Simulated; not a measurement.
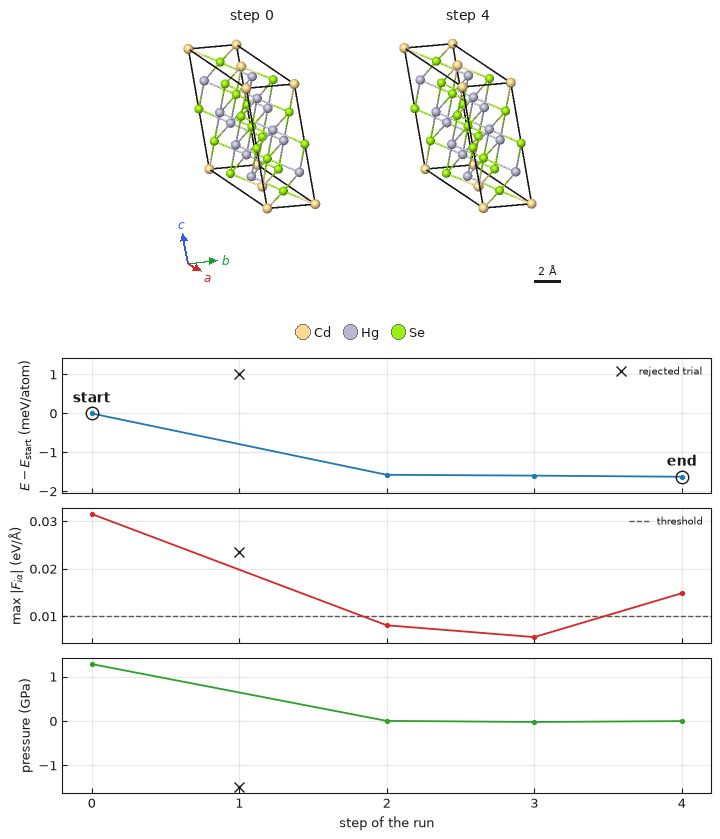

First and last geometry of a relaxation of solid CdHg4Se5 (built on the KNa4Cl5-12 type type), with the history of the run. The picture is a ball-and-stick view of the conventional cell (2 times the calculation's cell), seen slightly off an axis. Lengths and directions refer to the drawn axes.

Computed with DFT, r2SCAN+rVV10, plane waves, PAW. Set-up: plane-wave cutoff 500 eV; k-point mesh 6 × 6 × 4; occupations fermi dirac; smearing width 0.03 eV; no spin polarisation; cell and atoms relaxed; force threshold 0.01 eV/Å; at most 120 steps.

Question: Did the run converge, and what did it change?

Answer: The run was cut off at its time limit before the relaxation converged, so the last structure is only a point on the way. Over 3 accepted moves (4 points after the start) the energy falls by 1.6 meV per atom. Largest force component: 0.032 eV/Å at the start, 0.015 eV/Å at the end. Pressure: 1.29 GPa at the start and 0.00 GPa at the end. The line search rejected the trial step at point 1 of the run. The largest moves relative to the cell, 0.012 Å, are those of Hg atoms. By element the largest moves are Hg 0.012 Å, Se 0.010 Å. Cd stays in place. Cell: a 13.294 → 13.343 Å (+0.4 %), b 3.998 → 4.013 Å (+0.4 %), c 9.809 → 9.869 Å (+0.6 %), β 119.3° → 118.9°. Volume +1.8 %. Near-neighbour distances that change, for instance: Hg–Se 2.867 → 2.910 Å, Hg–Se 2.842 → 2.882 Å, Hg–Se 2.903 → 2.939 Å, Cd–Se 2.794 → 2.819 Å. The space group stays C2/m (No. 12).

Timing: the r2SCAN+rVV10 relaxation behind this (10 atoms in its input) was stopped at its time limit after 7.6 min of wall time on 4 threads of Intel Xeon at 2.5 GHz (Skylake/Cascade Lake), with a peak memory of 2.7 GiB. Command: `dft run input.yaml --threads 4 --pin off --max-ram 4608MiB --backend cpu --events-out ev --progress --plain --runs-dir out`. The host was shared, so the time is rough. The program was a development build.
